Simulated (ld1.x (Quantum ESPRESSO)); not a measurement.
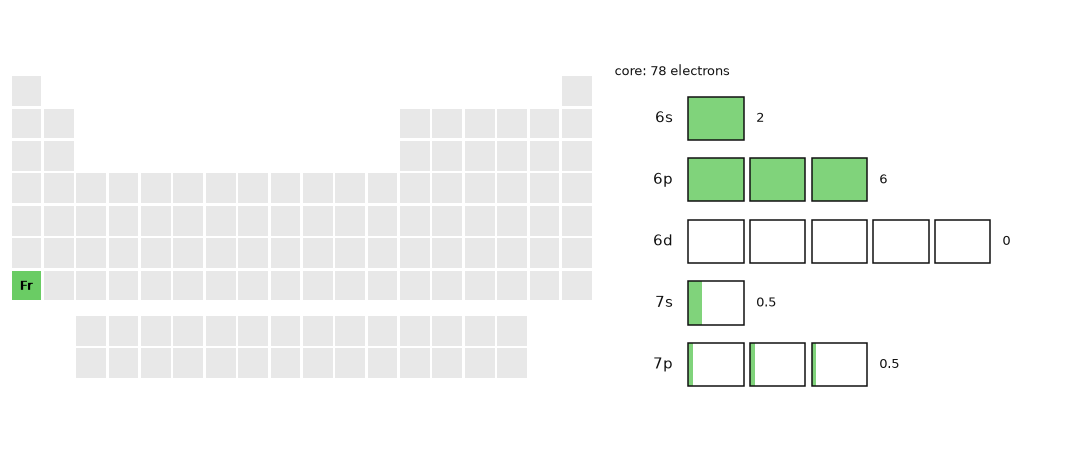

Left, the place of francium in the periodic table; right, the valence shells of the reference configuration: a box for each of the 2l + 1 orbitals, shaded by the share of the shell that is filled, with the electron count at the right.

**Run report: Fr, pseudopotential generation (part 1 of 2)**

- system: francium (Fr, Z = 87), core [Xe] 4f14 5d10, reference valence 6s2 6p6 6d0 7s0.5 7p0.5, valence charge 9.
- method: RRKJ potential, LDA (PZ), fully relativistic, made with ld1.x (Quantum ESPRESSO) 7.5

## Input
```
 &input
   title='Fr', zed=87., rel=2, dft='PZ', iswitch=3,
   config='[Rn] 6d0 7s0.5 7p0.5', rel_dist='average',
   nld=5, rlderiv=4.55, eminld=-4.0, emaxld=5.0, deld=0.02
 /
 &inputp
   pseudotype=2, tm=.false., rho0=0.02, lloc=2,
   nlcc=.false.,
   file_pseudopw='Fr.UPF', file_wfcaegen='ae.wfc', file_wfcncgen='nc.wfc', file_beta='beta', file_chi='chi'
 /
3
6S  1  0   2.00   0.00  2.05  2.05  0.0
6P  2  1   6.00   0.00  3.50  3.50  0.0
6D  3  2   0.00   0.00  4.20  4.20  0.0
 &test
   configts(1)='6s2 6p6 6d0 7s0.5 7p0.5'
 /
```

## Input of the test run
```
 &input
   title='Fr', zed=87., rel=2, dft='PZ', iswitch=2,
   config='[Rn] 6d0 7s0.5 7p0.5', rel_dist='average'
 /
 &test
   file_pseudo='Fr.UPF', nconf=8,
   configts(1)='6s2 6p6 6d0 7s0.5 7p0.5',
   configts(2)='6s2 6p6 6d0 7s1 7p0',
   configts(3)='6s2 6p6 6d0 7s0 7p0',
   configts(4)='6s2 6p6 6d0 7s0.5 7p0',
   configts(5)='6s2 6p5 6d0 7s1 7p0',
   configts(6)='6s2 6p6 6d0 7s0 7p1',
   configts(7)='6s2 6p6 6d0.5 7s0.5 7p0',
   configts(8)='6s2 6p6 6d1 7s0 7p0'
 /
```

Hardware: 1 CPU thread, shared host.

Run as:
```bash
ld1.x < Fr.in > Fr.out
```

## Log
```
     Program LD1 v.7.5
 classical turning point too close to mesh           7           1           1
 classical turning point too close to mesh           7           1          -2
     --------------------------- All-electron run ----------------------------

     Fr
     dirac relativistic calculation

     atomic number is 87.00
     dft =PZ   lsd =0 sic =0 latt =0  beta=0.20 tr2=1.0E-14
     Exchange-correlation= PZ
                           (   1   1   0   0   0   0   0)
     mesh =1287 r(mesh) = 100.39294 a.u. xmin = -7.00 dx = 0.01250
     1 Ry =  13.60569312 eV, c = 137.03599908

     n l j   nl                  e(Ry)          e(Ha)          e(eV)
     Spin orbit split results
     1 0 0.5 1S 1( 2.00)     -7433.3215     -3716.6608   -101135.4916
     2 0 0.5 2S 1( 2.00)     -1358.5815      -679.2908    -18484.4434
     2 1 0.5 2P 1( 2.00)     -1307.7124      -653.8562    -17792.3332
     2 1 1.5 2P 1( 4.00)     -1094.0368      -547.0184    -14885.1294
     3 0 0.5 3S 1( 2.00)      -335.0572      -167.5286     -4558.6850
     3 1 0.5 3P 1( 2.00)      -311.9833      -155.9916     -4244.7488
     3 1 1.5 3P 1( 4.00)      -263.5051      -131.7526     -3585.1696
     4 0 0.5 4S 1( 2.00)       -81.0177       -40.5089     -1102.3023
     4 1 0.5 4P 1( 2.00)       -70.8223       -35.4112      -963.5865
     4 1 1.5 4P 1( 4.00)       -58.5391       -29.2695      -796.4646
     3 2 1.5 3D 1( 4.00)      -226.1863      -113.0931     -3077.4209
     3 2 2.5 3D 1( 6.00)      -216.0810      -108.0405     -2939.9320
     5 0 0.5 5S 1( 2.00)       -16.2904        -8.1452      -221.6426
     5 1 0.5 5P 1( 2.00)       -12.5388        -6.2694      -170.5985
     5 1 1.5 5P 1( 4.00)        -9.8872        -4.9436      -134.5224
     4 2 1.5 4D 1( 4.00)       -42.0786       -21.0393      -572.5088
     4 2 2.5 4D 1( 6.00)       -39.7939       -19.8970      -541.4242
     6 0 0.5 6S 1( 2.00)        -2.1490        -1.0745       -29.2389
     5 2 1.5 5D 1( 4.00)        -4.4874        -2.2437       -61.0538
     5 2 2.5 5D 1( 6.00)        -4.1205        -2.0602       -56.0618
     4 3 2.5 4F 1( 6.00)       -18.2507        -9.1254      -248.3141
     4 3 3.5 4F 1( 8.00)       -17.6904        -8.8452      -240.6904
     6 1 0.5 6P 1( 2.00)        -1.2117        -0.6058       -16.4860
     6 1 1.5 6P 1( 4.00)        -0.8707        -0.4353       -11.8463
     6 2 1.5 6D 1( 0.00)        -0.0595        -0.0297        -0.8094
     6 2 2.5 6D 1( 0.00)        -0.0522        -0.0261        -0.7106
     7 0 0.5 7S 1( 0.50)        -0.2017        -0.1009        -2.7447
     7 1 0.5 7P 1( 0.17)        -0.0882        -0.0441        -1.1998
     7 1 1.5 7P 1( 0.33)        -0.0708        -0.0354        -0.9634
     Averaged results
     1 0     1S 1( 2.00)     -7433.3215     -3716.6608   -101135.4916
     2 0     2S 1( 2.00)     -1358.5815      -679.2908    -18484.4434
     2 1     2P 1( 6.00)     -1165.2620      -582.6310    -15854.1974
     3 0     3S 1( 2.00)      -335.0572      -167.5286     -4558.6850
     3 1     3P 1( 6.00)      -279.6645      -139.8322     -3805.0294
     4 0     4S 1( 2.00)       -81.0177       -40.5089     -1102.3023
     4 1     4P 1( 6.00)       -62.6335       -31.3167      -852.1719
     3 2     3D 1(10.00)      -220.1231      -110.0616     -2994.9276
     5 0     5S 1( 2.00)       -16.2904        -8.1452      -221.6426
     5 1     5P 1( 6.00)       -10.7711        -5.3855      -146.5478
     4 2     4D 1(10.00)       -40.7078       -20.3539      -553.8580
     6 0     6S 1( 2.00)        -2.1490        -1.0745       -29.2389
     5 2     5D 1(10.00)        -4.2672        -2.1336       -58.0586
     4 3     4F 1(14.00)       -17.9306        -8.9653      -243.9577
     6 1     6P 1( 6.00)        -0.9844        -0.4922       -13.3928
     6 2     6D 1( 0.00)        -0.0551        -0.0276        -0.7501
     7 0     7S 1( 0.50)        -0.2017        -0.1009        -2.7447
     7 1     7P 1( 0.50)        -0.0766        -0.0383        -1.0422

     final scf error:  9.4E-15 reached in  30 iterations

     Etot =  -48632.262023 Ry,  -24316.131012 Ha, -661675.632966 eV

     Ekin =   58012.865302 Ry,   29006.432651 Ha,  789305.242483 eV
     Encl = -124241.616595 Ry,  -62120.808298 Ha,-1690393.308500 eV
     Eh   =   18437.064454 Ry,    9218.532227 Ha,  250849.041046 eV
     Exc  =    -840.575184 Ry,    -420.287592 Ha,  -11436.607995 eV

     normalization and overlap integrals

     s(1S/1S) =  1.000000  <r> =   0.0148  <r2> =    0.0003  r(max) =   0.0090
     s(2S/2S) =  1.000000  <r> =   0.0615  <r2> =    0.0045  r(max) =   0.0528
     s(2P/2P) =  1.000000  <r> =   0.0501  <r2> =    0.0032  r(max) =   0.0386
     s(2P/2P) =  1.000000  <r> =   0.0597  <r2> =    0.0043  r(max) =   0.0466
     s(3S/3S) =  1.000000  <r> =   0.1599  <r2> =    0.0294  r(max) =   0.1491
     s(3P/3P) =  1.000000  <r> =   0.1507  <r2> =    0.0266  r(max) =   0.1383
     s(3P/3P) =  1.000000  <r> =   0.1680  <r2> =    0.0328  r(max) =   0.1548
     s(4S/4S) =  1.000000  <r> =   0.3501  <r2> =    0.1386  r(max) =   0.3317
     s(4P/4P) =  1.000000  <r> =   0.3496  <r2> =    0.1393  r(max) =   0.3276
     s(4P/4P) =  1.000000  <r> =   0.3853  <r2> =    0.1687  r(max) =   0.3621
     s(3D/3D) =  1.000000  <r> =   0.1453  <r2> =    0.0248  r(max) =   0.1205
     s(3D/3D) =  1.000000  <r> =   0.1505  <r2> =    0.0265  r(max) =   0.1236
     s(5S/5S) =  1.000000  <r> =   0.7499  <r2> =    0.6294  r(max) =   0.7023
     s(5P/5P) =  1.000000  <r> =   0.7886  <r2> =    0.6993  r(max) =   0.7291
     s(5P/5P) =  1.000000  <r> =   0.8720  <r2> =    0.8551  r(max) =   0.8058
     s(4D/4D) =  1.000000  <r> =   0.3852  <r2> =    0.1712  r(max) =   0.3531
     s(4D/4D) =  1.000000  <r> =   0.3962  <r2> =    0.1809  r(max) =   0.3621
     s(6S/6S) =  1.000000  <r> =   1.7619  <r2> =    3.4831  r(max) =   1.5826
     s(5D/5D) =  1.000000  <r> =   1.0170  <r2> =    1.1816  r(max) =   0.8906
     s(5D/5D) =  1.000000  <r> =   1.0502  <r2> =    1.2606  r(max) =   0.9246
     s(4F/4F) =  1.000000  <r> =   0.3945  <r2> =    0.1840  r(max) =   0.3116
     s(4F/4F) =  1.000000  <r> =   0.4002  <r2> =    0.1892  r(max) =   0.3156
     s(6P/6P) =  1.000000  <r> =   2.0487  <r2> =    4.7579  r(max) =   1.7711
     s(6P/6P) =  1.000000  <r> =   2.3472  <r2> =    6.2650  r(max) =   2.0069
     s(6D/6D) =  1.000000  <r> =   5.8987  <r2> =   43.8052  r(max) =   3.7494
     s(6D/6D) =  1.000000  <r> =   6.3699  <r2> =   50.8197  r(max) =   4.0922
     s(7S/7S) =  1.000000  <r> =   5.3252  <r2> =   32.3366  r(max) =   4.4664
     s(7P/7P) =  1.000000  <r> =   7.4709  <r2> =   63.8536  r(max) =   6.2594
     s(7P/7P) =  1.000000  <r> =   8.4256  <r2> =   80.6776  r(max) =   7.1821

     ------------------------ End of All-electron run ------------------------

     --------------------- Generating NC pseudopotential ---------------------

      Generating local pot.: lloc=2, j= 1.50, matching radius rcloc =   4.2000

      Generating local pot.: lloc=2, j= 2.50, matching radius rcloc =   4.2000

     Fully relativistic calculation: |psi|^2

     Wfc 6S LC norm =  0.99980615 SC norm =  0.00019384 missing  0.00000001

     Wfc 6P LC norm =  0.99985823 SC norm =  0.00014176 missing  0.00000002

     Wfc 6P LC norm =  0.99989258 SC norm =  0.00010726 missing  0.00000016

      Wfc   6S  rcut= 2.032  Estimated cut-off energy=       12.09 Ry
      Using 4 Bessel functions for this wfc, rho(0) = 0.020
      This function has    0 nodes for 0 < r <    2.032

      Wfc   6P  rcut= 3.522  Estimated cut-off energy=       14.99 Ry
      This function has    0 nodes for 0 < r <    3.522

      Wfc   6P  rcut= 3.522  Estimated cut-off energy=       14.78 Ry
      This function has    0 nodes for 0 < r <    3.522

     ------------------- End of pseudopotential generation -------------------

 classical turning point too close to mesh           7           1           1
 classical turning point too close to mesh           7           1          -2
     --------------------------- All-electron run ----------------------------

     Fr
     dirac relativistic calculation

     atomic number is 87.00
     dft =PZ   lsd =0 sic =0 latt =0  beta=0.20 tr2=1.0E-14
     Exchange-correlation= PZ
                           (   1   1   0   0   0   0   0)
     mesh =1287 r(mesh) = 100.39294 a.u. xmin = -7.00 dx = 0.01250
     1 Ry =  13.60569312 eV, c = 137.03599908

     n l j   nl                  e(Ry)          e(Ha)          e(eV)
     Spin orbit split results
     1 0 0.5 1S 1( 2.00)     -7433.3215     -3716.6608   -101135.4916
     2 0 0.5 2S 1( 2.00)     -1358.5815      -679.2908    -18484.4434
     2 1 0.5 2P 1( 2.00)     -1307.7124      -653.8562    -17792.3332
     2 1 1.5 2P 1( 4.00)     -1094.0368      -547.0184    -14885.1294
     3 0 0.5 3S 1( 2.00)      -335.0572      -167.5286     -4558.6850
     3 1 0.5 3P 1( 2.00)      -311.9833      -155.9916     -4244.7488
     3 1 1.5 3P 1( 4.00)      -263.5051      -131.7526     -3585.1696
     4 0 0.5 4S 1( 2.00)       -81.0177       -40.5089     -1102.3023
     4 1 0.5 4P 1( 2.00)       -70.8223       -35.4112      -963.5865
     4 1 1.5 4P 1( 4.00)       -58.5391       -29.2695      -796.4646
     3 2 1.5 3D 1( 4.00)      -226.1863      -113.0931     -3077.4209
     3 2 2.5 3D 1( 6.00)      -216.0810      -108.0405     -2939.9320
     5 0 0.5 5S 1( 2.00)       -16.2904        -8.1452      -221.6426
     5 1 0.5 5P 1( 2.00)       -12.5388        -6.2694      -170.5985
     5 1 1.5 5P 1( 4.00)        -9.8872        -4.9436      -134.5224
     4 2 1.5 4D 1( 4.00)       -42.0786       -21.0393      -572.5088
     4 2 2.5 4D 1( 6.00)       -39.7939       -19.8970      -541.4242
     6 0 0.5 6S 1( 2.00)        -2.1490        -1.0745       -29.2389
     5 2 1.5 5D 1( 4.00)        -4.4874        -2.2437       -61.0538
     5 2 2.5 5D 1( 6.00)        -4.1205        -2.0602       -56.0618
     4 3 2.5 4F 1( 6.00)       -18.2507        -9.1254      -248.3141
     4 3 3.5 4F 1( 8.00)       -17.6904        -8.8452      -240.6904
     6 1 0.5 6P 1( 2.00)        -1.2117        -0.6058       -16.4860
     6 1 1.5 6P 1( 4.00)        -0.8707        -0.4353       -11.8463
     6 2 1.5 6D 1( 0.00)        -0.0595        -0.0297        -0.8094
     6 2 2.5 6D 1( 0.00)        -0.0522        -0.0261        -0.7106
     7 0 0.5 7S 1( 0.50)        -0.2017        -0.1009        -2.7447
     7 1 0.5 7P 1( 0.17)        -0.0882        -0.0441        -1.1998
     7 1 1.5 7P 1( 0.33)        -0.0708        -0.0354        -0.9634
     Averaged results
     1 0     1S 1( 2.00)     -7433.3215     -3716.6608   -101135.4916
     2 0     2S 1( 2.00)     -1358.5815      -679.2908    -18484.4434
     2 1     2P 1( 6.00)     -1165.2620      -582.6310    -15854.1974
     3 0     3S 1( 2.00)      -335.0572      -167.5286     -4558.6850
     3 1     3P 1( 6.00)      -279.6645      -139.8322     -3805.0294
     4 0     4S 1( 2.00)       -81.0177       -40.5089     -1102.3023
     4 1     4P 1( 6.00)       -62.6335       -31.3167      -852.1719
     3 2     3D 1(10.00)      -220.1231      -110.0616     -2994.9276
     5 0     5S 1( 2.00)       -16.2904        -8.1452      -221.6426
     5 1     5P 1( 6.00)       -10.7711        -5.3855      -146.5478
     4 2     4D 1(10.00)       -40.7078       -20.3539      -553.8580
     6 0     6S 1( 2.00)        -2.1490        -1.0745       -29.2389
     5 2     5D 1(10.00)        -4.2672        -2.1336       -58.0586
     4 3     4F 1(14.00)       -17.9306        -8.9653      -243.9577
     6 1     6P 1( 6.00)        -0.9844        -0.4922       -13.3928
     6 2     6D 1( 0.00)        -0.0551        -0.0276        -0.7501
     7 0     7S 1( 0.50)        -0.2017        -0.1009        -2.7447
     7 1     7P 1( 0.50)        -0.0766        -0.0383        -1.0422

     final scf error:  9.4E-15 reached in  30 iterations

     Etot =  -48632.262023 Ry,  -24316.131012 Ha, -661675.632966 eV

     Ekin =   58012.865302 Ry,   29006.432651 Ha,  789305.242483 eV
     Encl = -124241.616595 Ry,  -62120.808298 Ha,-1690393.308500 eV
     Eh   =   18437.064454 Ry,    9218.532227 Ha,  250849.041046 eV
     Exc  =    -840.575184 Ry,    -420.287592 Ha,  -11436.607995 eV

     normalization and overlap integrals

     s(1S/1S) =  1.000000  <r> =   0.0148  <r2> =    0.0003  r(max) =   0.0090
     s(2S/2S) =  1.000000  <r> =   0.0615  <r2> =    0.0045  r(max) =   0.0528
     s(2P/2P) =  1.000000  <r> =   0.0501  <r2> =    0.0032  r(max) =   0.0386
     s(2P/2P) =  1.000000  <r> =   0.0597  <r2> =    0.0043  r(max) =   0.0466
     s(3S/3S) =  1.000000  <r> =   0.1599  <r2> =    0.0294  r(max) =   0.1491
     s(3P/3P) =  1.000000  <r> =   0.1507  <r2> =    0.0266  r(max) =   0.1383
     s(3P/3P) =  1.000000  <r> =   0.1680  <r2> =    0.0328  r(max) =   0.1548
     s(4S/4S) =  1.000000  <r> =   0.3501  <r2> =    0.1386  r(max) =   0.3317
     s(4P/4P) =  1.000000  <r> =   0.3496  <r2> =    0.1393  r(max) =   0.3276
     s(4P/4P) =  1.000000  <r> =   0.3853  <r2> =    0.1687  r(max) =   0.3621
     s(3D/3D) =  1.000000  <r> =   0.1453  <r2> =    0.0248  r(max) =   0.1205
     s(3D/3D) =  1.000000  <r> =   0.1505  <r2> =    0.0265  r(max) =   0.1236
     s(5S/5S) =  1.000000  <r> =   0.7499  <r2> =    0.6294  r(max) =   0.7023
     s(5P/5P) =  1.000000  <r> =   0.7886  <r2> =    0.6993  r(max) =   0.7291
     s(5P/5P) =  1.000000  <r> =   0.8720  <r2> =    0.8551  r(max) =   0.8058
     s(4D/4D) =  1.000000  <r> =   0.3852  <r2> =    0.1712  r(max) =   0.3531
     s(4D/4D) =  1.000000  <r> =   0.3962  <r2> =    0.1809  r(max) =   0.3621
     s(6S/6S) =  1.000000  <r> =   1.7619  <r2> =    3.4831  r(max) =   1.5826
     s(5D/5D) =  1.000000  <r> =   1.0170  <r2> =    1.1816  r(max) =   0.8906
     s(5D/5D) =  1.000000  <r> =   1.0502  <r2> =    1.2606  r(max) =   0.9246
     s(4F/4F) =  1.000000  <r> =   0.3945  <r2> =    0.1840  r(max) =   0.3116
     s(4F/4F) =  1.000000  <r> =   0.4002  <r2> =    0.1892  r(max) =   0.3156
     s(6P/6P) =  1.000000  <r> =   2.0487  <r2> =    4.7579  r(max) =   1.7711
     s(6P/6P) =  1.000000  <r> =   2.3472  <r2> =    6.2650  r(max) =   2.0069
     s(6D/6D) =  1.000000  <r> =   5.8987  <r2> =   43.8052  r(max) =   3.7494
     s(6D/6D) =  1.000000  <r> =   6.3699  <r2> =   50.8197  r(max) =   4.0922
     s(7S/7S) =  1.000000  <r> =   5.3252  <r2> =   32.3366  r(max) =   4.4664
     s(7P/7P) =  1.000000  <r> =   7.4709  <r2> =   63.8536  r(max) =   6.2594
     s(7P/7P) =  1.000000  <r> =   8.4256  <r2> =   80.6776  r(max) =   7.1821

     ------------------------ End of All-electron run ------------------------

     Computing logarithmic derivative in   4.55107
     Message from routine compute phi:
     negative determinant

      ld=  -0.075525 f2ae -0.066671 faenor  0.457335
     Message from routine compute phi:
     negative determinant

      ld=  -0.050328 f2ae  0.023977 faenor  0.473450
     Message from routine compute phi:
     negative determinant

      ld=  -0.042895 f2ae  0.020107 faenor  0.472595
     Computing logarithmic derivative in   4.55107
     Computing the partial wave expansion
     R is outside the sphere for l=    0 j= 0.50
     R is outside the sphere for l=    1 j= 0.50
     R is outside the sphere for l=    1 j= 1.50
       no projector for channel:   2
       no projector for channel:   2

     ---------------------- Testing the pseudopotential ----------------------

     Fr
     dirac relativistic calculation

     atomic number is 87.00   valence charge is  9.00
     dft =PZ   lsd =0 sic =0 latt =0  beta=0.20 tr2=1.0E-14
     mesh =1287 r(mesh) = 100.39294 xmin = -7.00 dx = 0.01250

     n l  j  nl             e AE (Ry)       e PS (Ry)    De AE-PS (Ry)
     1 0 0.5 6S   1( 2.00)       -2.14902       -2.14902       -0.00000
     2 1 0.5 6P   1( 2.00)       -1.21170       -1.21170       -0.00000
     2 1 1.5 6P   1( 4.00)       -0.87068       -0.87068       -0.00000
     3 2 1.5 6D   1( 0.00)       -0.05949       -0.05495       -0.00454
     3 2 2.5 6D   1( 0.00)       -0.05223       -0.05495        0.00272
     2 0 0.5 7S   1( 0.50)       -0.20173       -0.21537        0.01364  !
     3 1 0.5 7P   1( 0.17)       -0.08818       -0.08865        0.00047
     3 1 1.5 7P   1( 0.33)       -0.07081       -0.07167        0.00086

     eps = 7.3E-15  iter = 10

     Etot =  -48632.262023 Ry,  -24316.131012 Ha, -661675.632966 eV
     Etotps =   -39.057270 Ry,     -19.528635 Ha,    -531.401226 eV

     Ekin =       9.147873 Ry,       4.573936 Ha,     124.463147 eV
     Encl =     -68.161712 Ry,     -34.080856 Ha,    -927.387335 eV
     Ehrt =      30.463282 Ry,      15.231641 Ha,     414.474069 eV
     Ecxc =      -5.751667 Ry,      -2.875834 Ha,     -78.255419 eV
     Epseu=      -4.755045 Ry,      -2.377523 Ha,     -64.695688 eV

     ---------------------- End of pseudopotential test ----------------------
```

## Output of the test run (extracts)
```
     ---------------------- Testing the pseudopotential ----------------------

     Fr
     dirac relativistic calculation

     atomic number is 87.00   valence charge is  9.00
     dft =PZ   lsd =0 sic =0 latt =0  beta=0.20 tr2=1.0E-14
     mesh =1287 r(mesh) = 100.39294 xmin = -7.00 dx = 0.01250

     n l  j  nl             e AE (Ry)       e PS (Ry)    De AE-PS (Ry)
     1 0 0.5 6S   1( 2.00)       -2.14902       -2.14902       -0.00000
     2 1 0.5 6P   1( 2.00)       -1.21170       -1.21170       -0.00000
     2 1 1.5 6P   1( 4.00)       -0.87068       -0.87068       -0.00000
     3 2 1.5 6D   1( 0.00)       -0.05949       -0.05495       -0.00454
     3 2 2.5 6D   1( 0.00)       -0.05223       -0.05495        0.00272
     2 0 0.5 7S   1( 0.50)       -0.20173       -0.21537        0.01364  !
     3 1 0.5 7P   1( 0.17)       -0.08818       -0.08865        0.00047
     3 1 1.5 7P   1( 0.33)       -0.07081       -0.07167        0.00086

     eps = 9.5E-15  iter = 22

     Etot =  -48632.262023 Ry,  -24316.131012 Ha, -661675.632966 eV
     Etotps =   -39.057268 Ry,     -19.528634 Ha,    -531.401207 eV

     Ekin =       9.147874 Ry,       4.573937 Ha,     124.463164 eV
     Encl =     -68.161710 Ry,     -34.080855 Ha,    -927.387314 eV
     Ehrt =      30.463281 Ry,      15.231640 Ha,     414.474048 eV
     Ecxc =      -5.751667 Ry,      -2.875834 Ha,     -78.255417 eV
     Epseu=      -4.755045 Ry,      -2.377523 Ha,     -64.695688 eV

     ---------------------- End of pseudopotential test ----------------------

     ---------------------- Testing the pseudopotential ----------------------

     Fr
     dirac relativistic calculation

     atomic number is 87.00   valence charge is  9.00
     dft =PZ   lsd =0 sic =0 latt =0  beta=0.20 tr2=1.0E-14
     mesh =1287 r(mesh) = 100.39294 xmin = -7.00 dx = 0.01250

     n l  j  nl             e AE (Ry)       e PS (Ry)    De AE-PS (Ry)
     1 0 0.5 6S   1( 2.00)       -2.09395       -2.08624       -0.00771  !
     2 1 0.5 6P   1( 2.00)       -1.15744       -1.15034       -0.00711  !
     2 1 1.5 6P   1( 4.00)       -0.81791       -0.81154       -0.00638  !
     3 2 1.5 6D   1( 0.00)       -0.02727       -0.02036       -0.00690  !
     3 2 2.5 6D   1( 0.00)       -0.02115       -0.02036       -0.00079
     2 0 0.5 7S   1( 1.00)       -0.17186       -0.18092        0.00906  !
     3 1 0.5 7P   1( 0.00)       -0.06103       -0.05863       -0.00240
     3 1 1.5 7P   1( 0.00)       -0.04363       -0.04165       -0.00198

     eps = 7.3E-15  iter = 14

     Etot =  -48632.323570 Ry,  -24316.161785 Ha, -661676.470347 eV
     Etotps =   -39.124720 Ry,     -19.562360 Ha,    -532.318930 eV
     dEtot_ae =      -0.061546 Ry
     dEtot_ps =      -0.067451 Ry,   Delta E=       0.005905 Ry

     Ekin =       9.153650 Ry,       4.576825 Ha,     124.541751 eV
     Encl =     -68.730972 Ry,     -34.365486 Ha,    -935.132508 eV
     Ehrt =      30.996996 Ry,      15.498498 Ha,     421.735622 eV
     Ecxc =      -5.805073 Ry,      -2.902537 Ha,     -78.982047 eV
     Epseu=      -4.739321 Ry,      -2.369661 Ha,     -64.481748 eV

     ---------------------- End of pseudopotential test ----------------------
```

(Continued in part 2.) Outcome of the run: generated; the pseudo-atom misses its reference levels by up to 0.19 eV (7s, which has no pseudo-wave of its own).

Time and hardware: the run behind this took 2.6 s of wall time on one thread (processor not recorded).
